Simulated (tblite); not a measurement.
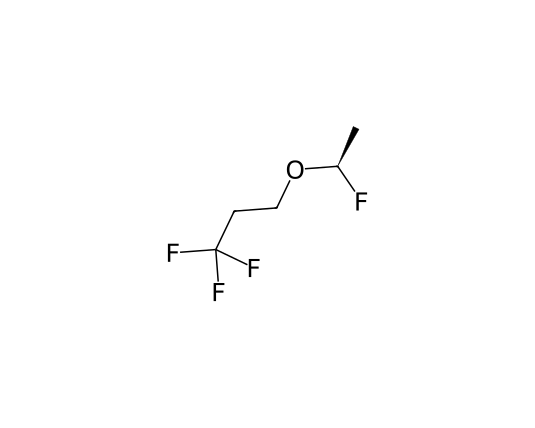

Source: calculation with tblite.

Transcribe the drawing into SMILES.

Answer. C[C@@H](F)OCCC(F)(F)F

What is the molecular formula?

Answer. C5H8F4O.

An optimisation with GFN2-xTB gave a structure of which point group?

Answer. C1.

Time and hardware: the GFN2-xTB harmonic vibrations run behind this (18 atoms in its input) took 0.62 s on one thread of Arm Neoverse V1, with a peak memory of 0.18 GiB. The host was shared with other jobs.
